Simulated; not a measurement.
# Cl2H2Sn: molecular dynamics

Aim: follow the molecule's vibrations and see whether its bonds hold. The start is relaxed first. Runs: 250 steps of 1 fs under a Langevin thermostat at 500 K; 250 steps of 0.25 fs under a Nosé-Hoover thermostat at 300 K. SMILES of the start: [Cl][SnH2][Cl].

Program: an electronic-structure code. Level of theory: RKS PBE-D4/def2-SVP. These are calculated values, not measurements.

## 1. The system as given

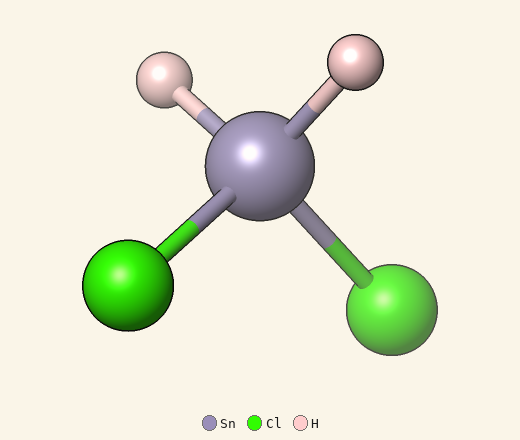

The starting structure, seen from a free direction (tin purple, chlorine green, hydrogen pink).

Coordinates:

```xyz
5

Sn    0.0000    0.0000    0.0000
Cl    0.0000    0.0000    2.4100
Cl    2.2726    0.0000   -0.8025
H    -0.8195    1.4198   -0.5794
H    -0.8195   -1.4198   -0.5794
```

## 2. Preparing the start

Contents of input.yaml:

```yaml
crystal:
  periodic: [false, false, false]
  atoms:
    - { symbol: Sn, position_ang: [0.0, 0.0, 0.0] }
    - { symbol: Cl, position_ang: [0.0, 0.0, 2.41] }
    - { symbol: Cl, position_ang: [2.2726, 0.0, -0.8025] }
    - { symbol: H, position_ang: [-0.8195, 1.4198, -0.5794] }
    - { symbol: H, position_ang: [-0.8195, -1.4198, -0.5794] }
basis:
  gaussian: { orbitals: def2-SVP }
hamiltonian:
  xc: pbe
  dispersion: d4
relax:
  f_tol: 0.02
  max_steps: 40
```

The run is started by

```bash
$ dft run input.yaml --threads 2 --pin off --max-ram 3072MiB --backend cpu --events-out ev --progress --plain --runs-dir out
```

The program printed, cut to the lines that bear on the results:

```text
Warning: RAYON_NUM_THREADS=2 ignored (pool sized by the plan → 2); use --threads N
[...]
Functional definition: PBE
[...]
797 factors; their error is unknown
[...]
mean field -30892.68464518 eV, -1135.2852208965 hartree, gradient 4.9e-5 eV, S^2 0.000000; 0 other end points of the search recorded, 0 dependent functions left out
[...]
reference -30892.68467976 eV, -1135.2852221674 hartree; 29, 29 occupied and 43, 43 virtual orbitals, 797 factors
relax step   1: F+E_penalty+E_count = -30892.80772523 eV  Δ(F+E_penalty+E_count) = +0.000e0 eV  max|allowed force component| = 6.390e-1 eV/Å  Δτ_max = 0.0000 Å  (24 SCF iters, accepted)
[...]
relax step   3: F+E_penalty+E_count = -30892.87540074 eV  Δ(F+E_penalty+E_count) = -4.522e-2 eV  max|allowed force component| = 3.647e-2 eV/Å  Δτ_max = 0.0988 Å  (23 SCF iters, accepted)
[...]
relax step   4: F+E_penalty+E_count = -30892.87552150 eV  Δ(F+E_penalty+E_count) = -1.208e-4 eV  max|allowed force component| = 8.290e-3 eV/Å  Δτ_max = 0.0038 Å  (20 SCF iters, accepted)
797 factors; their error is unknown
mean field -30892.74933708 eV, -1135.2875982800 hartree, gradient 1.5e-5 eV, S^2 0.000000; 1 other end points of the search recorded, 0 dependent functions left out
[...]
reference -30892.74937140 eV, -1135.2875995414 hartree; 29, 29 occupied and 43, 43 virtual orbitals, 797 factors
Total energy: -30892.87555582 eV, -1135.2922367333 hartree
Atom 0 at    -0.045171    -0.000000    -0.031844 Å, force     0.008290    -0.000000     0.005875 eV/Å
Atom 1 at     0.000961     0.000000     2.332106 Å, force     0.000115     0.000000    -0.003795 eV/Å
Atom 2 at     2.199185     0.000000    -0.775653 Å, force    -0.003531     0.000000     0.001369 eV/Å
Atom 3 at    -0.760688     1.479851    -0.537954 Å, force    -0.002437     0.001715    -0.001725 eV/Å
Atom 4 at    -0.760688    -1.479851    -0.537954 Å, force    -0.002437    -0.001715    -0.001725 eV/Å
Dipole moment:    -0.436596     0.000000    -0.308820 e Å
```

Wall time 4.9 s (2 threads of Arm Neoverse V1, shared host); peak memory 0.13 GiB.

Step by step:

```
step  energy from step 1 (eV)  largest force component (eV/Å)
   1                   0.0000                          0.6390
   2                  -0.0225                          0.4192
   3                  -0.0677                          0.0365
   4                  -0.0678                          0.0083
```

Step 1 is the start.

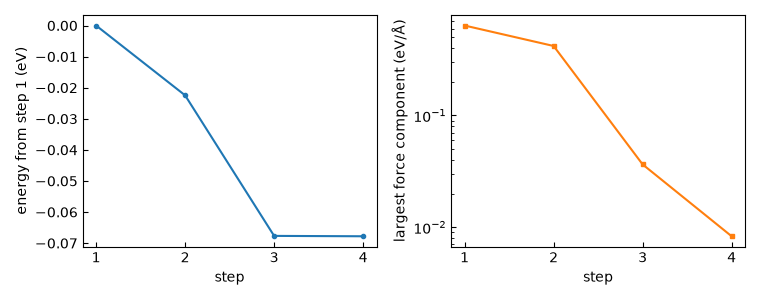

How energy and force went from step to step.

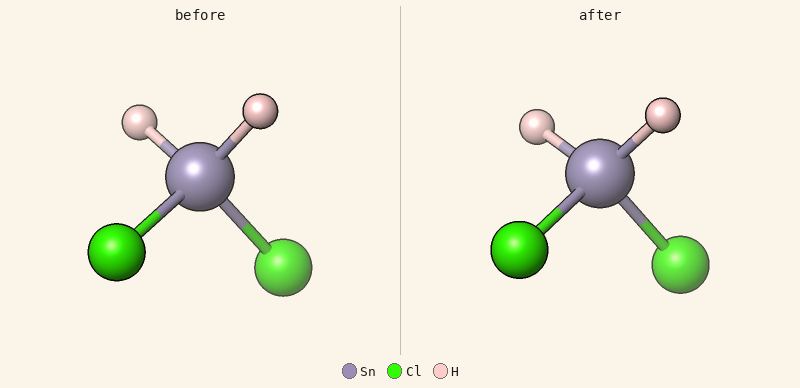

Before and after, at one scale.

After: Bond lengths: Sn1–Cl2 2.364 Å, Sn1–Cl3 2.364 Å, Sn1–H4 1.720 Å, Sn1–H5 1.720 Å. Angles: Cl2–Sn1–Cl3 107.2°, Cl2–Sn1–H4 107.6°, Cl2–Sn1–H5 107.6°, Cl3–Sn1–H4 107.6°, Cl3–Sn1–H5 107.6°, H4–Sn1–H5 118.7°.

## 3. Run 1

250 steps of 1 fs under a Langevin thermostat at 500 K, from the relaxed start.

Contents of input.yaml:

```yaml
crystal:
  periodic: [false, false, false]
  atoms:
    - { symbol: Sn, position_ang: [-0.045171, 0.0, -0.031844] }
    - { symbol: Cl, position_ang: [0.000961, 0.0, 2.332106] }
    - { symbol: Cl, position_ang: [2.199185, 0.0, -0.775653] }
    - { symbol: H, position_ang: [-0.760688, 1.479851, -0.537954] }
    - { symbol: H, position_ang: [-0.760688, -1.479851, -0.537954] }
basis:
  gaussian: { orbitals: def2-SVP }
hamiltonian:
  xc: pbe
  dispersion: d4
md:
  timestep: 1.0
  n_steps: 250
  ensemble: nvt_langevin
  temperature: 500.0
  initial_velocities: maxwell_boltzmann
  seed: 836409
  friction: 0.005
```

The run is started by

```bash
$ dft run input.yaml --threads 2 --pin off --max-ram 3072MiB --backend cpu --events-out ev --progress --plain --runs-dir out
```

The program printed, cut to the lines that bear on the results:

```text
Warning: RAYON_NUM_THREADS=2 ignored (pool sized by the plan → 2); use --threads N
[...]
[... 1 set-up line as earlier in the session ...]
[...]
797 factors; their error is unknown
[...]
mean field -30892.74933708 eV, -1135.2875982802 hartree, gradient 3.5e-5 eV, S^2 0.000000; 0 other end points of the search recorded, 0 dependent functions left out
[...]
reference -30892.74937141 eV, -1135.2875995415 hartree; 29, 29 occupied and 43, 43 virtual orbitals, 797 factors
md step     0: t =     0.00 fs  T =   400.0 K  F+E_penalty+E_count = -30892.87552150 eV  E_kin = 0.258520 eV  (24 SCF iters)
[...]
md step    18: t =    18.00 fs  T =   293.0 K  F+E_penalty+E_count = -30892.77422588 eV  E_kin = 0.189356 eV  (23 SCF iters, 3 dispersion substeps)
[...]
md step    36: t =    36.00 fs  T =   295.7 K  F+E_penalty+E_count = -30892.77635432 eV  E_kin = 0.191138 eV  (24 SCF iters, 3 dispersion substeps)
[...]
md step    54: t =    54.00 fs  T =   313.1 K  F+E_penalty+E_count = -30892.79124811 eV  E_kin = 0.202369 eV  (23 SCF iters, 3 dispersion substeps)
[...]
md step    72: t =    72.00 fs  T =   283.6 K  F+E_penalty+E_count = -30892.66571012 eV  E_kin = 0.183273 eV  (24 SCF iters, 3 dispersion substeps)
md step    73: t =    73.00 fs  T =   306.6 K  F+E_penalty+E_count = -30892.66901156 eV  E_kin = 0.198171 eV  (24 SCF iters, 3 dispersion substeps)
md step    74: t =    74.00 fs  T =   312.8 K  F+E_penalty+E_count = -30892.67272816 eV  E_kin = 0.202161 eV  (24 SCF iters, 3 dispersion substeps)
```

## 4. The output, continued: dynamics from the start

The log, continued, cut to the lines that bear on the results:

```text
md step    75: t =    75.00 fs  T =   333.0 K  F+E_penalty+E_count = -30892.67349348 eV  E_kin = 0.215196 eV  (24 SCF iters, 3 dispersion substeps)
[...]
md step    99: t =    99.00 fs  T =   374.9 K  F+E_penalty+E_count = -30892.73513890 eV  E_kin = 0.242328 eV  (23 SCF iters, 3 dispersion substeps)
[...]
md step   123: t =   123.00 fs  T =   240.8 K  F+E_penalty+E_count = -30892.67135818 eV  E_kin = 0.155618 eV  (24 SCF iters, 3 dispersion substeps)
[...]
md step   147: t =   147.00 fs  T =   409.5 K  F+E_penalty+E_count = -30892.81517732 eV  E_kin = 0.264661 eV  (24 SCF iters, 3 dispersion substeps)
[...]
md step   170: t =   170.00 fs  T =   293.1 K  F+E_penalty+E_count = -30892.81370175 eV  E_kin = 0.189448 eV  (24 SCF iters, 3 dispersion substeps)
md step   171: t =   171.00 fs  T =   312.1 K  F+E_penalty+E_count = -30892.81908093 eV  E_kin = 0.201703 eV  (24 SCF iters, 3 dispersion substeps)
```

## 5. The output, continued: dynamics from the start

The log, continued, cut to the lines that bear on the results:

```text
md step   172: t =   172.00 fs  T =   312.4 K  F+E_penalty+E_count = -30892.81180074 eV  E_kin = 0.201892 eV  (24 SCF iters, 3 dispersion substeps)
[...]
md step   191: t =   191.00 fs  T =   215.3 K  F+E_penalty+E_count = -30892.81096618 eV  E_kin = 0.139160 eV  (23 SCF iters, 3 dispersion substeps)
[...]
md step   210: t =   210.00 fs  T =   214.3 K  F+E_penalty+E_count = -30892.75812580 eV  E_kin = 0.138516 eV  (23 SCF iters, 3 dispersion substeps)
[...]
md step   229: t =   229.00 fs  T =   247.2 K  F+E_penalty+E_count = -30892.70749827 eV  E_kin = 0.159759 eV  (23 SCF iters, 3 dispersion substeps)
[...]
md step   248: t =   248.00 fs  T =   374.3 K  F+E_penalty+E_count = -30892.72328909 eV  E_kin = 0.241900 eV  (23 SCF iters, 3 dispersion substeps)
md step   249: t =   249.00 fs  T =   414.5 K  F+E_penalty+E_count = -30892.74202627 eV  E_kin = 0.267859 eV  (23 SCF iters, 3 dispersion substeps)
[...]
md step   250: t =   250.00 fs  T =   438.2 K  F+E_penalty+E_count = -30892.76346103 eV  E_kin = 0.283196 eV  (24 SCF iters, 3 dispersion substeps)
Total energy: -30892.76349585 eV, -1135.2881186054 hartree
Atom 0 at    -0.069596     0.157917    -0.315490 Å, force    -0.344601     0.167380     0.739584 eV/Å
Atom 1 at    -0.500940    -0.856334     1.807676 Å, force    -0.056314     0.130542    -0.254171 eV/Å
Atom 2 at     2.272579     0.078700    -0.434115 Å, force     0.319360     0.285498    -0.036062 eV/Å
Atom 3 at    -0.799209     1.771356    -0.168631 Å, force     0.397173    -0.586085    -0.226433 eV/Å
Atom 4 at    -0.450182    -1.002811    -1.501541 Å, force    -0.315618     0.002665    -0.222919 eV/Å
Dipole moment:    -0.366330     0.258094    -0.446428 e Å
```

It took 3.7 min on 2 threads of Arm Neoverse V1, shared host; peak memory 0.12 GiB.

## 6. Frames and traces

One step in 18; energies are changes from step 0:

```
time (fs)  T (K)  potential energy change (meV/atom)
      0.0    400                                 0.0
     18.0    293                                20.3
     36.0    296                                19.8
     54.0    313                                16.9
     72.0    284                                42.0
     90.0    263                                42.7
    108.0    377                                26.2
    126.0    449                                23.3
    144.0    483                                 9.4
    162.0    418                                 7.9
    180.0    227                                12.1
    198.0    285                                 8.6
    216.0    291                                20.1
    234.0    438                                14.1
    250.0    438                                22.4
```

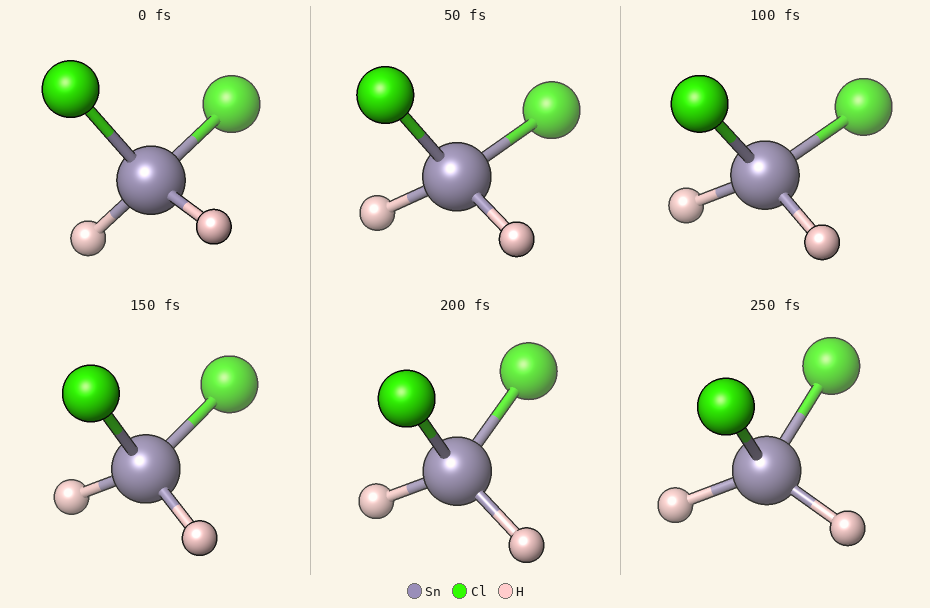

Six frames of the run, seen from a free direction. Sticks join atoms within a bonding distance in each frame.

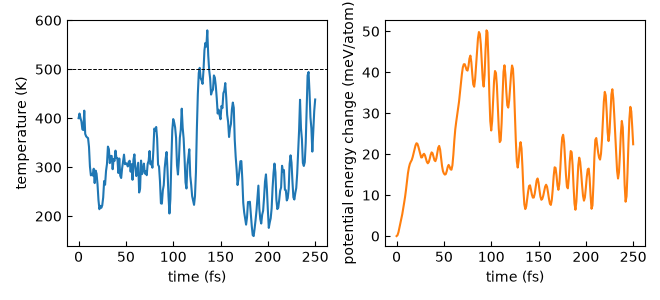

Time series of the run, each on its own scale. The dashed line is the set temperature.

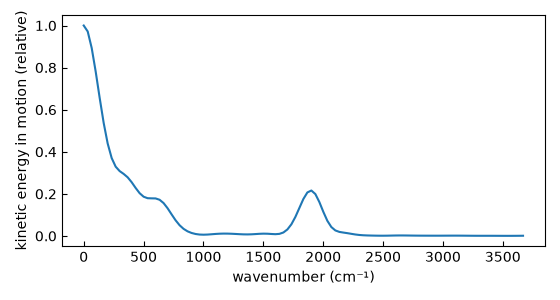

Power spectrum of the mass-weighted velocities; a run of 250 fs resolves no finer than about 270 cm⁻¹.

(Continued in part 2 of 2.)
